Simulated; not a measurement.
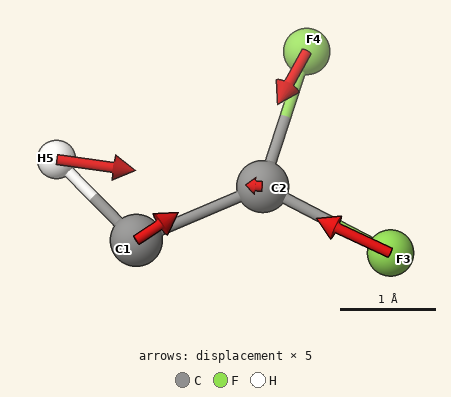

This is a relaxation of C₂HF₂ (charge −1). The starting structure is drawn; red arrows show the displacements, magnified 5 times. The two geometries are superimposed by the best rigid fit.

Style: ball-and-stick. Shown at a tilt.



Theory: RKS PBE-D4/def2-SVPD. (force threshold 0.03 eV/Å; at most 250 steps)

> What did the optimiser do to the structure, and how much energy did it gain?

After 6 geometry steps the energy has fallen by 25.1 kcal/mol. The largest force component goes from 4.7 to 0.011 eV/Å. F3 moves most after the best rigid fit: 0.18 Å. Largest moves by element: F 0.18 Å, H 0.17 Å, C 0.11 Å. Some distances before and after: C1–C2 1.458 → 1.316 Å, C2–F3 1.535 → 1.394 Å, C2–F4 1.570 → 1.444 Å, C1–H5 1.230 → 1.112 Å. Cost: 4 s on 2 threads of Intel Xeon 6975P-C, with other jobs on the host.
